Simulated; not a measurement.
## Molecular dynamics of CH₄AlCl (part 1 of 3)

- system: CH₄AlCl
- method: RKS PBE0-D4/def2-SVP

It belongs to a series of runs on one base structure; here: dynamics from the highest image of the converged band.

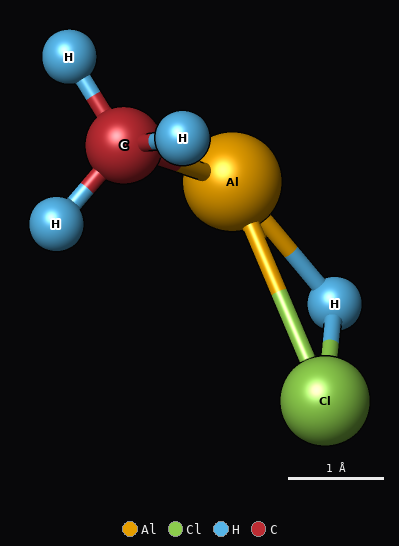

**Figure 1.** The starting structure (ball-and-stick view, seen at a tilt). Sticks mark near contacts. Bond lengths as drawn: Al–C 1.97 Å, Al–Cl 2.60 Å, Al–H 1.76 Å, Cl–H 1.57 Å and C–H 1.10 Å.

### Summary

| quantity | value |
| --- | --- |
| outcome | finished |
| mean temperature over the second half | 503 K |
| trajectory | 200 steps, 100 fs |
| ensemble | nve |
| temperature in the input | 300.0 K |
| time step | 0.5 fs |
| potential energy (last step) | −20205.4630 eV |
| mean-field energy (last step) | −20205.3578 eV |
| largest force (length of the vector) (last step) | 1.207 eV/Å |
| hardware | 1 thread of Arm Neoverse V1, 24 GiB of memory available, shared host |
| wall time | 6.7 min |
| peak memory | 0.13 GiB |

So short a trajectory is not equilibrated.

### Input
```yaml
crystal:
  periodic: [false, false, false]
  atoms:
    - { symbol: Al, position_ang: [0.413938, 0.057474, -0.874339] }
    - { symbol: Cl, position_ang: [0.817068, -0.083907, 1.688063] }
    - { symbol: H, position_ang: [1.660173, 0.022429, 0.367928] }
    - { symbol: C, position_ang: [-1.549334, 0.007089, -0.94802] }
    - { symbol: H, position_ang: [-1.922609, -0.886804, -0.419204] }
    - { symbol: H, position_ang: [-1.963907, 0.889273, -0.429574] }
    - { symbol: H, position_ang: [-1.94403, -0.005555, -1.976354] }
basis:
  gaussian: { orbitals: def2-SVP }
hamiltonian:
  xc: pbe0
  dispersion: d4
md:
  timestep: 0.5
  n_steps: 200
  ensemble: nve
  temperature: 300.0
  initial_velocities: maxwell_boltzmann
  seed: 10092
```

Launch command:
```bash
dft run input.yaml --threads 1 --pin off --max-ram 2048MiB --backend cpu --events-out ev --progress --plain --runs-dir out
```

### What the program printed
```
Engine: dft, aarch64-unknown-linux-gnu
Functional definition: PBE0
  parameter a = 0.25
  parameter kappa = 0.804
  parameter beta = 0.06672455060314922
  exchange = (1 - a)*pbe_x(kappa = kappa, mu = beta*pi^2/3) + a*exact_x
  correlation = pbe_c(beta = beta)
724 factors; integrals over basis functions are off by at most 4.6e-4 eV
mean field evaluation 1: about -20200.0824 eV, gradient 4.5e1 eV
mean field evaluation 2: about -20196.1823 eV, gradient 5.4e1 eV
mean field evaluation 4: about -20205.1873 eV, gradient 4.0e0 eV
mean field evaluation 8: about -20205.2603 eV, gradient 1.7e-1 eV
mean field evaluation 16: about -20205.2604 eV, gradient 4.1e-5 eV
mean field -20205.26036922 eV, -742.5296229515 hartree, gradient 4.1e-5 eV, S^2 0.000000; 0 other end points of the search recorded, 0 dependent functions left out
the calculation of the forces begins
reference -20205.26039464 eV, -742.5296238856 hartree; 20, 20 occupied and 50, 50 virtual orbitals, 724 factors
md step     0: t =     0.00 fs  T =   300.0 K  F+E_penalty+E_count = -20205.35938913 eV  E_kin = 0.193890 eV  conserved = -20205.16549913 eV  (26 SCF iters)
these checks for a lower state are left out or cut short: starts, cluster_reference, orbital_swaps, neighbouring_geometries, increment
724 factors; integrals over basis functions are off by at most 4.6e-4 eV
mean field -20205.25823078 eV, -742.5295443652 hartree, gradient 9.1e-6 eV, S^2 0.000000; 0 other end points of the search recorded, 0 dependent functions left out
the calculation of the forces begins
reference -20205.25825620 eV, -742.5295452993 hartree; 20, 20 occupied and 50, 50 virtual orbitals, 724 factors
md step     1: t =     0.50 fs  T =   297.0 K  F+E_penalty+E_count = -20205.35745141 eV  E_kin = 0.191981 eV  conserved = -20205.16547083 eV  (25 SCF iters)
[... from here on the SCF iterations and repeated set-up lines of each step are left out, up to the last step ...]
md step     2: t =     1.00 fs  T =   288.6 K  F+E_penalty+E_count = -20205.35194187 eV  E_kin = 0.186528 eV  conserved = -20205.16541411 eV  (25 SCF iters)
md step     3: t =     1.50 fs  T =   276.0 K  F+E_penalty+E_count = -20205.34370787 eV  E_kin = 0.178363 eV  conserved = -20205.16534504 eV  (25 SCF iters)
md step     4: t =     2.00 fs  T =   260.7 K  F+E_penalty+E_count = -20205.33379791 eV  E_kin = 0.168515 eV  conserved = -20205.16528296 eV  (25 SCF iters)
md step     5: t =     2.50 fs  T =   244.4 K  F+E_penalty+E_count = -20205.32316721 eV  E_kin = 0.157925 eV  conserved = -20205.16524258 eV  (24 SCF iters)
md step     6: t =     3.00 fs  T =   227.8 K  F+E_penalty+E_count = -20205.31245243 eV  E_kin = 0.147225 eV  conserved = -20205.16522784 eV  (25 SCF iters)
md step     7: t =     3.50 fs  T =   211.5 K  F+E_penalty+E_count = -20205.30190824 eV  E_kin = 0.136677 eV  conserved = -20205.16523106 eV  (25 SCF iters)
md step     8: t =     4.00 fs  T =   195.4 K  F+E_penalty+E_count = -20205.29151854 eV  E_kin = 0.126281 eV  conserved = -20205.16523799 eV  (24 SCF iters)
md step     9: t =     4.50 fs  T =   179.4 K  F+E_penalty+E_count = -20205.28120919 eV  E_kin = 0.115974 eV  conserved = -20205.16523520 eV  (25 SCF iters)
md step    10: t =     5.00 fs  T =   163.8 K  F+E_penalty+E_count = -20205.27105084 eV  E_kin = 0.105835 eV  conserved = -20205.16521600 eV  (24 SCF iters)
md step    11: t =     5.50 fs  T =   148.8 K  F+E_penalty+E_count = -20205.26136270 eV  E_kin = 0.096181 eV  conserved = -20205.16518210 eV  (25 SCF iters)
md step    12: t =     6.00 fs  T =   135.5 K  F+E_penalty+E_count = -20205.25268805 eV  E_kin = 0.087546 eV  conserved = -20205.16514175 eV  (24 SCF iters)
md step    13: t =     6.50 fs  T =   124.7 K  F+E_penalty+E_count = -20205.24566824 eV  E_kin = 0.080562 eV  conserved = -20205.16510597 eV  (23 SCF iters)
md step    14: t =     7.00 fs  T =   117.3 K  F+E_penalty+E_count = -20205.24087075 eV  E_kin = 0.075786 eV  conserved = -20205.16508498 eV  (24 SCF iters)
md step    15: t =     7.50 fs  T =   113.8 K  F+E_penalty+E_count = -20205.23862761 eV  E_kin = 0.073542 eV  conserved = -20205.16508577 eV  (24 SCF iters)
md step    16: t =     8.00 fs  T =   114.2 K  F+E_penalty+E_count = -20205.23892455 eV  E_kin = 0.073814 eV  conserved = -20205.16511059 eV  (23 SCF iters)
md step    17: t =     8.50 fs  T =   117.9 K  F+E_penalty+E_count = -20205.24136432 eV  E_kin = 0.076208 eV  conserved = -20205.16515678 eV  (24 SCF iters)
md step    18: t =     9.00 fs  T =   123.8 K  F+E_penalty+E_count = -20205.24521031 eV  E_kin = 0.079993 eV  conserved = -20205.16521690 eV  (24 SCF iters)
md step    19: t =     9.50 fs  T =   130.3 K  F+E_penalty+E_count = -20205.24950608 eV  E_kin = 0.084226 eV  conserved = -20205.16527987 eV  (24 SCF iters)
md step    20: t =    10.00 fs  T =   136.0 K  F+E_penalty+E_count = -20205.25325272 eV  E_kin = 0.087920 eV  conserved = -20205.16533287 eV  (24 SCF iters)
md step    21: t =    10.50 fs  T =   139.6 K  F+E_penalty+E_count = -20205.25561175 eV  E_kin = 0.090247 eV  conserved = -20205.16536434 eV  (27 SCF iters)
md step    22: t =    11.00 fs  T =   140.4 K  F+E_penalty+E_count = -20205.25608590 eV  E_kin = 0.090718 eV  conserved = -20205.16536752 eV  (24 SCF iters)
md step    23: t =    11.50 fs  T =   138.1 K  F+E_penalty+E_count = -20205.25462189 eV  E_kin = 0.089278 eV  conserved = -20205.16534350 eV  (24 SCF iters)
md step    24: t =    12.00 fs  T =   133.5 K  F+E_penalty+E_count = -20205.25159043 eV  E_kin = 0.086289 eV  conserved = -20205.16530188 eV  (24 SCF iters)
md step    25: t =    12.50 fs  T =   127.5 K  F+E_penalty+E_count = -20205.24763524 eV  E_kin = 0.082377 eV  conserved = -20205.16525792 eV  (24 SCF iters)
md step    26: t =    13.00 fs  T =   121.0 K  F+E_penalty+E_count = -20205.24343759 eV  E_kin = 0.078211 eV  conserved = -20205.16522644 eV  (23 SCF iters)
md step    27: t =    13.50 fs  T =   114.9 K  F+E_penalty+E_count = -20205.23948870 eV  E_kin = 0.074273 eV  conserved = -20205.16521543 eV  (24 SCF iters)
md step    28: t =    14.00 fs  T =   109.5 K  F+E_penalty+E_count = -20205.23596701 eV  E_kin = 0.070744 eV  conserved = -20205.16522273 eV  (24 SCF iters)
md step    29: t =    14.50 fs  T =   104.5 K  F+E_penalty+E_count = -20205.23276962 eV  E_kin = 0.067532 eV  conserved = -20205.16523779 eV  (23 SCF iters)
md step    30: t =    15.00 fs  T =    99.7 K  F+E_penalty+E_count = -20205.22967221 eV  E_kin = 0.064425 eV  conserved = -20205.16524729 eV  (24 SCF iters)
md step    31: t =    15.50 fs  T =    94.8 K  F+E_penalty+E_count = -20205.22653351 eV  E_kin = 0.061292 eV  conserved = -20205.16524110 eV  (24 SCF iters)
md step    32: t =    16.00 fs  T =    90.1 K  F+E_penalty+E_count = -20205.22345216 eV  E_kin = 0.058236 eV  conserved = -20205.16521627 eV  (24 SCF iters)
md step    33: t =    16.50 fs  T =    86.1 K  F+E_penalty+E_count = -20205.22081747 eV  E_kin = 0.055641 eV  conserved = -20205.16517694 eV  (24 SCF iters)
md step    34: t =    17.00 fs  T =    83.7 K  F+E_penalty+E_count = -20205.21924896 eV  E_kin = 0.054117 eV  conserved = -20205.16513178 eV  (24 SCF iters)
md step    35: t =    17.50 fs  T =    84.1 K  F+E_penalty+E_count = -20205.21945894 eV  E_kin = 0.054367 eV  conserved = -20205.16509162 eV  (24 SCF iters)
md step    36: t =    18.00 fs  T =    88.2 K  F+E_penalty+E_count = -20205.22208357 eV  E_kin = 0.057017 eV  conserved = -20205.16506608 eV  (23 SCF iters)
md step    37: t =    18.50 fs  T =    96.7 K  F+E_penalty+E_count = -20205.22752855 eV  E_kin = 0.062467 eV  conserved = -20205.16506201 eV  (23 SCF iters)
md step    38: t =    19.00 fs  T =   109.5 K  F+E_penalty+E_count = -20205.23585924 eV  E_kin = 0.070777 eV  conserved = -20205.16508232 eV  (24 SCF iters)
md step    39: t =    19.50 fs  T =   126.3 K  F+E_penalty+E_count = -20205.24675377 eV  E_kin = 0.081628 eV  conserved = -20205.16512557 eV  (24 SCF iters)
md step    40: t =    20.00 fs  T =   146.0 K  F+E_penalty+E_count = -20205.25952747 eV  E_kin = 0.094342 eV  conserved = -20205.16518579 eV  (23 SCF iters)
md step    41: t =    20.50 fs  T =   167.1 K  F+E_penalty+E_count = -20205.27322958 eV  E_kin = 0.107976 eV  conserved = -20205.16525312 eV  (24 SCF iters)
md step    42: t =    21.00 fs  T =   188.0 K  F+E_penalty+E_count = -20205.28680195 eV  E_kin = 0.121487 eV  conserved = -20205.16531518 eV  (25 SCF iters)
md step    43: t =    21.50 fs  T =   207.2 K  F+E_penalty+E_count = -20205.29927567 eV  E_kin = 0.133916 eV  conserved = -20205.16535958 eV  (25 SCF iters)
md step    44: t =    22.00 fs  T =   223.7 K  F+E_penalty+E_count = -20205.30996278 eV  E_kin = 0.144585 eV  conserved = -20205.16537808 eV  (27 SCF iters)
md step    45: t =    22.50 fs  T =   237.1 K  F+E_penalty+E_count = -20205.31858361 eV  E_kin = 0.153214 eV  conserved = -20205.16536961 eV  (24 SCF iters)
md step    46: t =    23.00 fs  T =   247.5 K  F+E_penalty+E_count = -20205.32527635 eV  E_kin = 0.159934 eV  conserved = -20205.16534250 eV  (25 SCF iters)
md step    47: t =    23.50 fs  T =   255.5 K  F+E_penalty+E_count = -20205.33046390 eV  E_kin = 0.165152 eV  conserved = -20205.16531216 eV  (25 SCF iters)
md step    48: t =    24.00 fs  T =   262.0 K  F+E_penalty+E_count = -20205.33461482 eV  E_kin = 0.169320 eV  conserved = -20205.16529478 eV  (25 SCF iters)
md step    49: t =    24.50 fs  T =   267.2 K  F+E_penalty+E_count = -20205.33799501 eV  E_kin = 0.172695 eV  conserved = -20205.16529974 eV  (24 SCF iters)
md step    50: t =    25.00 fs  T =   271.1 K  F+E_penalty+E_count = -20205.34052623 eV  E_kin = 0.175202 eV  conserved = -20205.16532458 eV  (25 SCF iters)
md step    51: t =    25.50 fs  T =   273.0 K  F+E_penalty+E_count = -20205.34182440 eV  E_kin = 0.176468 eV  conserved = -20205.16535633 eV  (25 SCF iters)
md step    52: t =    26.00 fs  T =   272.4 K  F+E_penalty+E_count = -20205.34139960 eV  E_kin = 0.176022 eV  conserved = -20205.16537747 eV  (25 SCF iters)
md step    53: t =    26.50 fs  T =   268.5 K  F+E_penalty+E_count = -20205.33892288 eV  E_kin = 0.173548 eV  conserved = -20205.16537449 eV  (25 SCF iters)
md step    54: t =    27.00 fs  T =   261.6 K  F+E_penalty+E_count = -20205.33443775 eV  E_kin = 0.169095 eV  conserved = -20205.16534288 eV  (24 SCF iters)
md step    55: t =    27.50 fs  T =   252.4 K  F+E_penalty+E_count = -20205.32843624 eV  E_kin = 0.163149 eV  conserved = -20205.16528751 eV  (25 SCF iters)
md step    56: t =    28.00 fs  T =   242.2 K  F+E_penalty+E_count = -20205.32178565 eV  E_kin = 0.156565 eV  conserved = -20205.16522024 eV  (25 SCF iters)
md step    57: t =    28.50 fs  T =   232.7 K  F+E_penalty+E_count = -20205.31554524 eV  E_kin = 0.150390 eV  conserved = -20205.16515546 eV  (25 SCF iters)
md step    58: t =    29.00 fs  T =   225.3 K  F+E_penalty+E_count = -20205.31073891 eV  E_kin = 0.145632 eV  conserved = -20205.16510655 eV  (25 SCF iters)
md step    59: t =    29.50 fs  T =   221.4 K  F+E_penalty+E_count = -20205.30814366 eV  E_kin = 0.143061 eV  conserved = -20205.16508281 eV  (24 SCF iters)
md step    60: t =    30.00 fs  T =   221.3 K  F+E_penalty+E_count = -20205.30813980 eV  E_kin = 0.143052 eV  conserved = -20205.16508822 eV  (25 SCF iters)
md step    61: t =    30.50 fs  T =   225.2 K  F+E_penalty+E_count = -20205.31064720 eV  E_kin = 0.145526 eV  conserved = -20205.16512089 eV  (25 SCF iters)
md step    62: t =    31.00 fs  T =   232.1 K  F+E_penalty+E_count = -20205.31515717 eV  E_kin = 0.149984 eV  conserved = -20205.16517315 eV  (24 SCF iters)
md step    63: t =    31.50 fs  T =   240.8 K  F+E_penalty+E_count = -20205.32085507 eV  E_kin = 0.155622 eV  conserved = -20205.16523313 eV  (25 SCF iters)
md step    64: t =    32.00 fs  T =   249.9 K  F+E_penalty+E_count = -20205.32681067 eV  E_kin = 0.161523 eV  conserved = -20205.16528747 eV  (25 SCF iters)
md step    65: t =    32.50 fs  T =   258.2 K  F+E_penalty+E_count = -20205.33219205 eV  E_kin = 0.166868 eV  conserved = -20205.16532440 eV  (25 SCF iters)
md step    66: t =    33.00 fs  T =   264.7 K  F+E_penalty+E_count = -20205.33644409 eV  E_kin = 0.171105 eV  conserved = -20205.16533922 eV  (27 SCF iters)
md step    67: t =    33.50 fs  T =   269.3 K  F+E_penalty+E_count = -20205.33936180 eV  E_kin = 0.174026 eV  conserved = -20205.16533625 eV  (26 SCF iters)
md step    68: t =    34.00 fs  T =   271.8 K  F+E_penalty+E_count = -20205.34102302 eV  E_kin = 0.175695 eV  conserved = -20205.16532765 eV  (26 SCF iters)
md step    69: t =    34.50 fs  T =   272.7 K  F+E_penalty+E_count = -20205.34160214 eV  E_kin = 0.176275 eV  conserved = -20205.16532749 eV  (25 SCF iters)
md step    70: t =    35.00 fs  T =   272.0 K  F+E_penalty+E_count = -20205.34115672 eV  E_kin = 0.175813 eV  conserved = -20205.16534340 eV  (26 SCF iters)
md step    71: t =    35.50 fs  T =   269.4 K  F+E_penalty+E_count = -20205.33951164 eV  E_kin = 0.174141 eV  conserved = -20205.16537082 eV  (25 SCF iters)
md step    72: t =    36.00 fs  T =   264.5 K  F+E_penalty+E_count = -20205.33632442 eV  E_kin = 0.170930 eV  conserved = -20205.16539438 eV  (25 SCF iters)
md step    73: t =    36.50 fs  T =   256.7 K  F+E_penalty+E_count = -20205.33131244 eV  E_kin = 0.165917 eV  conserved = -20205.16539593 eV  (25 SCF iters)
md step    74: t =    37.00 fs  T =   246.3 K  F+E_penalty+E_count = -20205.32452310 eV  E_kin = 0.159159 eV  conserved = -20205.16536424 eV  (25 SCF iters)
md step    75: t =    37.50 fs  T =   233.9 K  F+E_penalty+E_count = -20205.31649760 eV  E_kin = 0.151196 eV  conserved = -20205.16530204 eV  (24 SCF iters)
md step    76: t =    38.00 fs  T =   221.3 K  F+E_penalty+E_count = -20205.30823092 eV  E_kin = 0.143006 eV  conserved = -20205.16522478 eV  (23 SCF iters)
md step    77: t =    38.50 fs  T =   210.1 K  F+E_penalty+E_count = -20205.30093873 eV  E_kin = 0.135785 eV  conserved = -20205.16515414 eV  (24 SCF iters)
md step    78: t =    39.00 fs  T =   202.1 K  F+E_penalty+E_count = -20205.29572933 eV  E_kin = 0.130620 eV  conserved = -20205.16510928 eV  (24 SCF iters)
md step    79: t =    39.50 fs  T =   198.4 K  F+E_penalty+E_count = -20205.29331142 eV  E_kin = 0.128211 eV  conserved = -20205.16510007 eV  (24 SCF iters)
md step    80: t =    40.00 fs  T =   199.2 K  F+E_penalty+E_count = -20205.29383702 eV  E_kin = 0.128712 eV  conserved = -20205.16512548 eV  (24 SCF iters)
md step    81: t =    40.50 fs  T =   203.8 K  F+E_penalty+E_count = -20205.29691074 eV  E_kin = 0.131735 eV  conserved = -20205.16517622 eV  (24 SCF iters)
md step    82: t =    41.00 fs  T =   211.2 K  F+E_penalty+E_count = -20205.30173346 eV  E_kin = 0.136495 eV  conserved = -20205.16523819 eV  (24 SCF iters)
md step    83: t =    41.50 fs  T =   219.8 K  F+E_penalty+E_count = -20205.30732219 eV  E_kin = 0.142026 eV  conserved = -20205.16529660 eV  (24 SCF iters)
md step    84: t =    42.00 fs  T =   228.1 K  F+E_penalty+E_count = -20205.31274766 eV  E_kin = 0.147410 eV  conserved = -20205.16533802 eV  (24 SCF iters)
md step    85: t =    42.50 fs  T =   235.2 K  F+E_penalty+E_count = -20205.31735243 eV  E_kin = 0.152000 eV  conserved = -20205.16535212 eV  (24 SCF iters)
md step    86: t =    43.00 fs  T =   240.7 K  F+E_penalty+E_count = -20205.32092061 eV  E_kin = 0.155588 eV  conserved = -20205.16533299 eV  (24 SCF iters)
md step    87: t =    43.50 fs  T =   245.2 K  F+E_penalty+E_count = -20205.32376880 eV  E_kin = 0.158487 eV  conserved = -20205.16528215 eV  (24 SCF iters)
md step    88: t =    44.00 fs  T =   249.9 K  F+E_penalty+E_count = -20205.32671528 eV  E_kin = 0.161505 eV  conserved = -20205.16521077 eV  (24 SCF iters)
md step    89: t =    44.50 fs  T =   256.5 K  F+E_penalty+E_count = -20205.33089588 eV  E_kin = 0.165757 eV  conserved = -20205.16513932 eV  (27 SCF iters)
md step    90: t =    45.00 fs  T =   266.7 K  F+E_penalty+E_count = -20205.33743722 eV  E_kin = 0.172345 eV  conserved = -20205.16509263 eV  (24 SCF iters)
md step    91: t =    45.50 fs  T =   281.6 K  F+E_penalty+E_count = -20205.34706800 eV  E_kin = 0.181977 eV  conserved = -20205.16509113 eV  (23 SCF iters)
md step    92: t =    46.00 fs  T =   301.2 K  F+E_penalty+E_count = -20205.35980294 eV  E_kin = 0.194660 eV  conserved = -20205.16514247 eV  (23 SCF iters)
```
